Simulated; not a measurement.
# Simulated STM of Ir(100)-(2x1)-Ag surface alloy, part 3 of 3

What would an STM show on Ir(100)-(2x1)-Ag surface alloy at several biases?

Plane-wave DFT, PBE, built-in PAW (the session's first sound run).

So far, work function, upper face (eV): step 2 (relaxing the slab, PBE) 5.03; step 3 (band densities for the images, PBE) 5.04; step 4 (another functional: hamiltonian.xc = "r2scan") 5.05.

**5. Another functional: hamiltonian.xc = "rpbe"**

This step: plane-wave DFT, RPBE, built-in PAW; Tersoff-Hamann images, but for the change named below.

The geometry is kept and the functional is RPBE; other changes against the main runs: but for the change named below files.

File input.yaml:

```yaml
crystal:
  lattice:
    - [5.4305800795, 0.0, 0.0]
    - [0.0, 2.7152900398, 0.0]
    - [0.0, 0.0, 23.124]
  atoms:
    - { symbol: Ir, position: [0.25, 0.5, 0.3675834631] }
    - { symbol: Ir, position: [0.75, 0.5, 0.3675834631] }
    - { symbol: Ir, position: [0.0, 0.0, 0.4506140806] }
    - { symbol: Ir, position: [0.5, 0.0, 0.4506140806] }
    - { symbol: Ir, position: [0.2512475968, 0.5, 0.5344422485] }
    - { symbol: Ir, position: [0.7487524032, 0.5, 0.5344422485] }
    - { symbol: Ir, position: [0.0, 0.0, 0.6124797755] }
    - { symbol: Ag, position: [0.5, 0.0, 0.6321197545] }
kpoints:
  mp_grid: { grid: [12, 22, 1] }
hamiltonian:
  xc: rpbe
scf:
  occupations: { method: fermi_dirac, width: 0.05 }
  convergence: { dr2_threshold: 1.0e-09 }
  n_extra_bands: 18
efield:
  axis: 3
  dipole_correction: true
  ramp_position: 0.97
  ramp_width: 0.06
output:
  band_densities: [{ e_range: [-0.7, 0] }, { e_range: [0, 0.7] }]
  write_potential: true
  write_density: true
  volumetric_format: npy
```

The run is started by

```bash
$ dft run input.yaml --threads 4 --pin off --max-ram 6144MiB --backend cpu --events-out ev --progress --plain --runs-dir out
```

Numbers of over 12 decimals in the logs are rounded to 6 here.

Output:

```text
[...]
Crystal: 8 atoms, lattice volume = 340.977 Å³
Basis set: ecut = 420 eV, 6703 PW (Γ)
Bands: 87, of which v1, the nominal top of the filled ones, is band 69 counted from 1 (68 counted from 0)
Symmetry: 4 space group operations
[...]
k-points: 84 of 264
[...]
SCF iter   1: F=—  HF=-91235.130479 eV  |F-HF|=—  |Δ(HF+E_count)|=         —  Δρ=8.93e-3  dr2=2.30e0  ethr=1.77e-3  p=0.058 e·Å  D=3.07e-2 V/Å  ΔV_dip=-0.71 eV  dr2_dipole=5.40e-1  V_vac-E_F(+/−)=4.53/5.24 eV  ⟨swp⟩=7.8  Hψ=31343  notcnv=0  defer=285
[...]
SCF iter  11: F=-91235.082518 eV  HF=-91235.082518 eV  |F-HF|=2.88e-9  |Δ(HF+E_count)|=   6.98e-9  Δρ=3.51e-7  dr2=5.39e-10  ethr=1.00e-12  p=0.042 e·Å  D=2.21e-2 V/Å  ΔV_dip=-0.51 eV  dr2_dipole=2.55e-13  V_vac-E_F(+/−)=4.85/5.37 eV  ⟨swp⟩=14.8  Hψ=26589  notcnv=0
SCF 1 converged in 11 iterations: F = -91235.082518 eV  dr2 = 5.39e-10
[...]
SCF converged after 11 iterations
Free energy (F): -91235.082518 eV
[...]
Internal energy: -91234.996177 eV  (E = F + TS)
E sigma→0 (E₀):  -91235.039348 eV
Entropy (-TS):   -0.086341 eV (-10.793 meV/atom)
Fermi energy:    4.955767 eV
Dipole field:    D = 0.022100 V/Å  (p = 0.041644 e·Å, saw-weighted, corrected)
Work function:   Φ+ = 4.8543 eV   Φ− = 5.3654 eV
[...]
--- Band table (eV; the first three rows and the last of 84) ---
  k-point 0: bands = [... 65 lower, 4.3441, 4.3911, 4.8808, 4.9737, 4.9938, 5.4239, 5.5134, 5.7496, ... 14 higher]
  k-point 1: bands = [... 65 lower, 4.2496, 4.5022, 4.6907, 5.0158, 5.0727, 5.3326, 5.5629, 5.5725, ... 14 higher]
  k-point 2: bands = [... 65 lower, 4.0602, 4.5348, 4.6219, 4.8220, 5.0518, 5.1386, 5.2832, 5.6411, ... 14 higher]
  k-point 83: bands = [... 65 lower, 4.9631, 5.0050, 5.1633, 5.7024, 5.7509, 5.9441, 6.1434, 7.9514, ... 14 higher]
--- Band densities, each state counted as filled ---
  window                                       electrons  max residual (eV)  cut levels
  e_range: [-0.7, 0]                            7.424242             5.5e-6           0
  e_range: [0, 0.7]                             5.977273             4.4e-4           0
```

Run time: 72 s. Hardware: 4 threads of Intel Xeon Platinum 8259CL at 2.50GHz (Skylake/Cascade Lake), shared host; peak memory 2.7 GiB.

This step gave:

| Property | Result |
| --- | --- |
| energy at zero smearing | -91235.0393 eV |
| work function, upper face | 4.854 eV |
| work function, lower face | 5.365 eV |
| dipole along the normal | 0.04164 e·Å |
| decay constant at -0.7 V | 1.196 Å⁻¹ |
| decay constant at +0.7 V | 1.120 Å⁻¹ |
| step between the vacuum levels | -0.5110 eV |

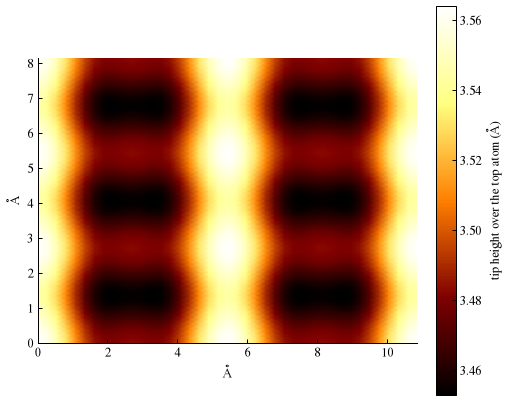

Tip height over the top atom over a1 and a2. Constant current at the density 7.147e-05 e/Å^3, sample bias -0.7 V. The cell is repeated, with its origin at the lower left corner.

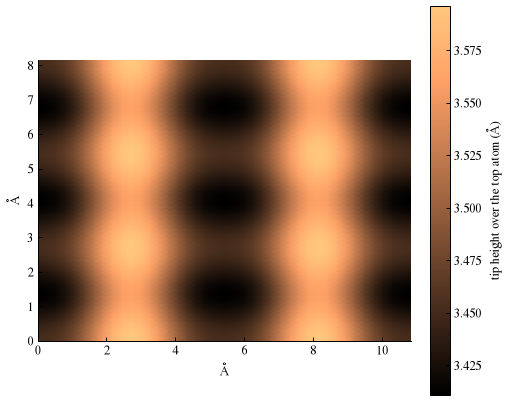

Tip height over the top atom over a1 and a2. Constant current at the density 7.457e-05 e/Å^3, sample bias +0.7 V. The cell is repeated, with its origin at the lower left corner.

The work function comes to 4.85 eV, -0.18 eV from the first level.

**6. The same run with other settings**

This step: plane-wave DFT, PBE, built-in PAW; Tersoff-Hamann images.

A run with a changed input: it repeats the earlier run that gave the images with kpoints.mp_grid.grid from [12, 22, 1] to [3, 6, 1]; its output block differs too.

Changes to input.yaml since step 5:

```diff
@@ -15,5 +15,5 @@
 kpoints:
-  mp_grid: { grid: [12, 22, 1] }
+  mp_grid: { grid: [3, 6, 1] }
 hamiltonian:
-  xc: rpbe
+  xc: pbe
 scf:
```

Output:

```text
[...]
Crystal: 8 atoms, lattice volume = 340.977 Å³
Basis set: ecut = 420 eV, 6703 PW (Γ)
Bands: 87, of which v1, the nominal top of the filled ones, is band 69 counted from 1 (68 counted from 0)
Symmetry: 4 space group operations
[...]
k-points: 8 of 18
[...]
SCF iter   1: F=—  HF=-91132.448334 eV  |F-HF|=—  |Δ(HF+E_count)|=         —  Δρ=1.16e-2  dr2=4.77e0  ethr=1.77e-3  p=0.058 e·Å  D=3.07e-2 V/Å  ΔV_dip=-0.71 eV  dr2_dipole=1.38e0  V_vac-E_F(+/−)=4.65/5.36 eV  ⟨swp⟩=7.9  Hψ=2964  notcnv=0  defer=30
[...]
SCF iter  13: F=-91132.350632 eV  HF=-91132.350632 eV  |F-HF|=8.73e-11  |Δ(HF+E_count)|=   1.78e-9  Δρ=2.05e-7  dr2=2.20e-10  ethr=1.00e-12  p=0.040 e·Å  D=2.10e-2 V/Å  ΔV_dip=-0.49 eV  dr2_dipole=4.05e-12  V_vac-E_F(+/−)=5.13/5.62 eV  ⟨swp⟩=15.2  Hψ=2401  notcnv=0
SCF 1 converged in 13 iterations: F = -91132.350632 eV  dr2 = 2.20e-10
[...]
SCF converged after 13 iterations
Free energy (F): -91132.350632 eV
[...]
Internal energy: -91132.221192 eV  (E = F + TS)
E sigma→0 (E₀):  -91132.285912 eV
Entropy (-TS):   -0.129440 eV (-16.180 meV/atom)
Fermi energy:    4.732269 eV
Dipole field:    D = 0.021046 V/Å  (p = 0.039657 e·Å, saw-weighted, corrected)
Work function:   Φ+ = 5.1284 eV   Φ− = 5.6151 eV
[...]
--- Band table (eV; the first three rows and the last of 8) ---
  k-point 0: bands = [... 65 lower, 4.1916, 4.2116, 4.6812, 4.7939, 4.8293, 5.2830, 5.3320, 5.5805, ... 14 higher]
  k-point 1: bands = [... 65 lower, 3.7207, 4.3419, 4.4114, 4.6215, 4.6237, 4.8330, 5.1809, 5.4436, ... 14 higher]
  k-point 2: bands = [... 65 lower, 4.3784, 4.7301, 4.7702, 4.8360, 5.1451, 5.4621, 5.6116, 5.6845, ... 14 higher]
  k-point 7: bands = [... 65 lower, 4.6639, 4.9365, 5.1150, 5.4975, 5.6273, 5.6612, 6.0825, 7.7011, ... 14 higher]
--- Band densities, each state counted as filled ---
  window                                       electrons  max residual (eV)  cut levels
  e_range: [-0.7, 0]                            8.666667             2.9e-6           0
  e_range: [0, 0.7]                             4.666667             2.3e-4           0
```

Elapsed: 7.8 s, on 4 threads; peak memory 1 GiB; 28 s of CPU time.

```
                                      quantity  this run  earlier run  difference
                work function, upper face (eV)     5.128        5.037       0.092
                work function, lower face (eV)     5.615        5.522       0.093
                 dipole along the normal (e·Å)   0.03966      0.03959      6.7e-5
                decay constant at -0.7 V (Å⁻¹)     1.230        1.218       0.012
corrugation at -0.7 V, setpoint from 3.5 Å (Å)    0.1019       0.1011      7.6e-4
                decay constant at +0.7 V (Å⁻¹)     1.131        1.154      -0.023
corrugation at +0.7 V, setpoint from 3.5 Å (Å)   0.08979       0.1798      -0.090
```

What moves beyond 0.01 in its unit (for the dipole 0.5 % and 5e-5 e·Å, for corrugations under 0.1 Å a tenth of their size): work function, lower face (+0.0926 eV), work function, upper face (+0.0918 eV), corrugation at +0.7 V, setpoint from 3.5 Å (-0.09 Å), decay constant at +0.7 V (-0.0229 Å⁻¹) and decay constant at -0.7 V (+0.0121 Å⁻¹).

The change shows in the results, which are not taken further.

**7. The same run with other settings: magnetization = {"spin_polarized": true}**

This step: plane-wave DFT, PBE, built-in PAW; Tersoff-Hamann images, but for the change named below.

Another changed input: it repeats the earlier run that gave the images with magnetization to spin_polarized: true; its output block differs too.

input.yaml, the sections that differ from step 6:

```yaml
crystal:
  lattice:
    - [5.4305800795, 0.0, 0.0]
    - [0.0, 2.7152900398, 0.0]
    - [0.0, 0.0, 23.124]
  atoms:
    - { symbol: Ir, position: [0.25, 0.5, 0.3675834631], spin: 1.0 }
    - { symbol: Ir, position: [0.75, 0.5, 0.3675834631], spin: 3.0 }
    - { symbol: Ir, position: [0.0, 0.0, 0.4506140806], spin: 3.0 }
    - { symbol: Ir, position: [0.5, 0.0, 0.4506140806], spin: 3.0 }
    - { symbol: Ir, position: [0.2512475968, 0.5, 0.5344422485], spin: 2.0 }
    - { symbol: Ir, position: [0.7487524032, 0.5, 0.5344422485], spin: 2.0 }
    - { symbol: Ir, position: [0.0, 0.0, 0.6124797755], spin: 1.0 }
    - { symbol: Ag, position: [0.5, 0.0, 0.6321197545], spin: 2.0 }
kpoints:
  mp_grid: { grid: [12, 22, 1] }
magnetization:
  spin_polarized: true
# hamiltonian, scf, efield, output: as in step 6
```

Output:

```text
Warning: the band count 87 (scf.n_extra_bands) hosts the net moment |M| = 17.0000 μB (N_el = 138) but caps the reachable moment at 2·n_bands − N_el = 36.0000 μB, below the 93 bands that the automatic rule leaves for it — a moment growing past the seed, or the majority channel's smearing tail, pins there with fewer empty majority states than that count leaves; raise or omit scf.n_extra_bands unless the cap is intended
Warning: where an SCF of this run starts from atoms to list the orders of its open shells, Ag (site 7, from 0) starts with 1.00 μB on its 5s shell, in the place of the 2.00 μB that the deck gives it: its open shells can hold no more by Hund's first rule. To start from spheres of the given moment, type scf.initial_density.shell_occupations: []
[...]
Crystal: 8 atoms, lattice volume = 340.977 Å³
Basis set: ecut = 420 eV, 6703 PW (Γ)
Bands: 87, of which v1, the nominal top of the filled ones, is band 69 counted from 1 (68 counted from 0)
Symmetry: 2 space group operations
k-points: 84 of 264 (time reversal used)
[...]
Starting moments: Σ|m| = 17 μB on 8 of 8 sites
[...]
SCF iter   1: F=—  HF=-91134.495348 eV  |F-HF|=—  |Δ(HF+E_count)|=         —  Δρ=6.07e-2 (↑6.07e-2 ↓5.01e-2)  dr2=1.02e1  dr2_m=8.67e0  M=2.325 μB ∫|m|=2.382 μB  β_m=0.35  ethr=3.10e-3  p=0.000 e·Å  D=1.26e-6 V/Å  ΔV_dip=-0.00 eV  dr2_dipole=1.35e0  V_vac-E_F(+/−)=5.88/5.88 eV  ⟨swp⟩=8.8  Hψ=69334  notcnv=0  defer=33
[...]
spin=Collinear: LDOS preconditioning applied to the charge; magnetization (m = ρ↑ − ρ↓) channel mixes plain (no charge-response kernel on spin).
SCF iter   2: F=—  HF=-91133.291470 eV  |F-HF|=—  |Δ(HF+E_count)|=    1.20e0  Δρ=4.05e-2 (↑4.05e-2 ↓3.59e-2)  dr2=4.11e0  dr2_m=4.22e0  M=1.652 μB ∫|m|=1.708 μB  β_m=0.58  ethr=3.10e-3  p=0.009 e·Å  D=4.55e-3 V/Å  ΔV_dip=-0.11 eV  dr2_dipole=8.44e-1  V_vac-E_F(+/−)=5.60/5.70 eV  ⟨swp⟩=2.7  Hψ=24409  notcnv=0  defer=1038
density mixer auto → msr1: a metal under ldos (density of states about μ 2.09 of a free-electron gas's, 58 screened modes)
SCF iter   3: F=—  HF=-91132.692931 eV  |F-HF|=—  |Δ(HF+E_count)|=   5.99e-1  Δρ=6.21e-3 (↑5.96e-3 ↓6.21e-3)  dr2=5.62e-1  dr2_m=7.94e-2  M=0.184 μB ∫|m|=0.269 μB  β_m=0.57  ethr=2.98e-3  p=0.035 e·Å  D=1.85e-2 V/Å  ΔV_dip=-0.43 eV  dr2_dipole=8.45e-2  V_vac-E_F(+/−)=5.15/5.58 eV  ⟨swp⟩=2.0  Hψ=18658  notcnv=0  defer=1038
[...]
SCF iter  14: F=-91132.599002 eV  HF=-91132.599002 eV  |F-HF|=4.51e-10  |Δ(HF+E_count)|=   2.88e-9  Δρ=2.47e-7 (↑1.94e-7 ↓2.47e-7)  dr2=8.77e-10  dr2_m=7.96e-11  M=0.000 μB ∫|m|=0.000 μB  ethr=1.00e-12  p=0.040 e·Å  D=2.10e-2 V/Å  ΔV_dip=-0.49 eV  dr2_dipole=9.18e-12  V_vac-E_F(+/−)=5.04/5.52 eV  ⟨swp⟩=11.9  Hψ=65812  notcnv=0
SCF 1 converged in 14 iterations: F = -91132.599002 eV  dr2 = 8.77e-10
[...]
WARN: the starting moments were not kept: the SCF closed with an absolute magnetisation of 4.9e-5 μB, where they sum to 17 μB in size (8 sites). That is at most 0.1 of that sum. Measured as dr2_m measures the in/out step, that magnetisation stands 1.9e-10 eV from none, at or under the dr2_threshold of 1.0e-9 eV: it is no larger than a step whose dr2_m would equal this threshold. The system may hold no moment; this SC [...]
[...]
SCF converged after 14 iterations
Magnetization: 0.0000 μB (69.0000 up, 69.0000 down)
Absolute magnetization: 0.0000 μB (∫|ρ↑−ρ↓|, with the PAW one-centre terms)
[...]
Per-site moments (μB) at R_I (Å): [(5.010911605473143e-6, 1.120057), (1.3932958296174832e-5, 1.120057), (5.841247359474828e-6, 1.120057), (3.0779921597543528e-6, 1.120057), (1.7217171676179792e-6, 1.088344), (2.596064832902389e-6, 1.088344), (7.074392642649909e-6, 1.088344), (5.225192058576505e-7, 1.120057)]
Free energy (F): -91132.599002 eV
[...]
Internal energy: -91132.512601 eV  (E = F + TS)
E sigma→0 (E₀):  -91132.555801 eV
Entropy (-TS):   -0.086401 eV (-10.800 meV/atom)
Fermi energy:    4.815367 eV
Dipole field:    D = 0.021013 V/Å  (p = 0.039597 e·Å, saw-weighted, corrected)
Work function:   Φ+ = 5.0366 eV   Φ− = 5.5225 eV
[...]
--- Band table (eV; the first three rows and the last of 168) ---
  k-point 0 ↑: bands = [... 65 lower, 4.2055, 4.2471, 4.7400, 4.8138, 4.8554, 5.2868, 5.3733, 5.6059, ... 14 higher]
  k-point 1 ↑: bands = [... 65 lower, 4.1058, 4.3633, 4.5421, 4.8748, 4.9333, 5.1952, 5.4159, 5.4245, ... 14 higher]
  k-point 2 ↑: bands = [... 65 lower, 3.9172, 4.3917, 4.4832, 4.6780, 4.9114, 5.0002, 5.1407, 5.5014, ... 14 higher]
  k-point 83 ↓: bands = [... 65 lower, 4.8270, 4.8661, 5.0249, 5.5615, 5.6113, 5.8036, 6.0043, 7.8007, ... 14 higher]
--- Band densities, each state counted as filled ---
  window                                       electrons  max residual (eV)  cut levels
  e_range: [-0.7, 0]                 3.731061 + 3.731061             3.3e-6           0
  e_range: [0, 0.7]                  2.962121 + 2.962121             4.4e-4           0
```

It took 3 min on 4 threads; peak memory 4.7 GiB.

This step gave:

- energy at zero smearing: -91132.5558 eV
- work function, upper face: 5.037 eV
- work function, lower face: 5.523 eV
- dipole along the normal: 0.03960 e·Å
- decay constant at -0.7 V: 1.218 Å⁻¹
- corrugation at -0.7 V, setpoint from 3.5 Å, polarised tip: 0.1011 Å
- decay constant at +0.7 V: 1.154 Å⁻¹
- corrugation at +0.7 V, setpoint from 3.5 Å, polarised tip: 0.1798 Å
- step between the vacuum levels: -0.4859 eV

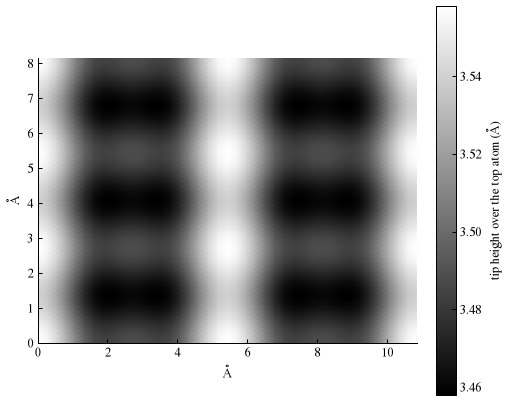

Tip height over the top atom over a1 and a2. Constant current at the density 6.585e-05 e/Å^3, sample bias -0.7 V. The cell is repeated, with its origin at the lower left corner.

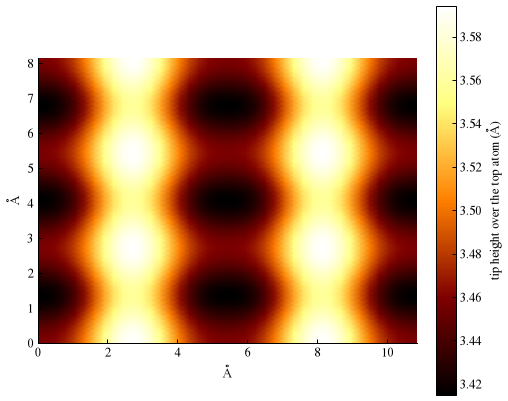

Tip height over the top atom over a1 and a2. Constant current at the density 6.199e-05 e/Å^3, sample bias +0.7 V. The cell is repeated, with its origin at the lower left corner.

```
                                      quantity  this run  earlier run  difference
                work function, upper face (eV)     5.037        5.037     -4.9e-5
                work function, lower face (eV)     5.523        5.522      2.6e-5
                 dipole along the normal (e·Å)   0.03960      0.03959      6.1e-6
                decay constant at -0.7 V (Å⁻¹)     1.218        1.218     -6.9e-8
corrugation at -0.7 V, setpoint from 3.5 Å (Å)    0.1011       0.1011     -7.8e-7
                decay constant at +0.7 V (Å⁻¹)     1.154        1.154      2.4e-5
corrugation at +0.7 V, setpoint from 3.5 Å (Å)    0.1798       0.1798      6.0e-6
```

Nothing in the table moves by 0.01 in its unit (for the dipole 0.5 % and 5e-5 e·Å). The run took 14 SCF cycles against 11.

**8. What came out**

- work function: 5.04 eV
- filled states, sample bias -0.2 V, setpoint the mean density at 3.5 Å: corrugation 0.083 Å, highest over Ag
- filled states, sample bias -0.7 V, setpoint the mean density at 3.5 Å: corrugation 0.10 Å, highest over Ir
- filled states, sample bias -1.5 V, setpoint the mean density at 3.5 Å: corrugation 0.053 Å, highest over Ag
- empty states, sample bias +0.2 V, setpoint the mean density at 3.5 Å: corrugation 0.16 Å, highest over Ag
- empty states, sample bias +0.7 V, setpoint the mean density at 3.5 Å: corrugation 0.18 Å, highest over Ag
- empty states, sample bias +1.5 V, setpoint the mean density at 3.5 Å: corrugation 0.26 Å, highest over Ag

The bright spots lie over Ag or, by bias and height, over Ir in the filled states and over Ag in the empty states, with corrugations from 0.053 to 0.26 Å. Between 3 and 5 Å the density falls as exp(−2κz) with κ from 1.10 to 1.24 Å⁻¹, so the current drops by a factor of 9.0 to 12 per ångström. The Tersoff-Hamann model takes an s-wave tip and leaves out forces between tip and sample. The in-plane cell was held at the value typed in, not relaxed. Spin-orbit coupling is left out, which matters for the bands of elements this heavy.

[Logs are printed without paths, hosts, clocks, repeated set-up lines and the standing remarks that a program may print on its own settings, such as how far it seeks lower states.]

[Hosts, paths, dates, database ids (printed as entryN), source tags and the programs' standing remarks are cut or masked in the printed files.]
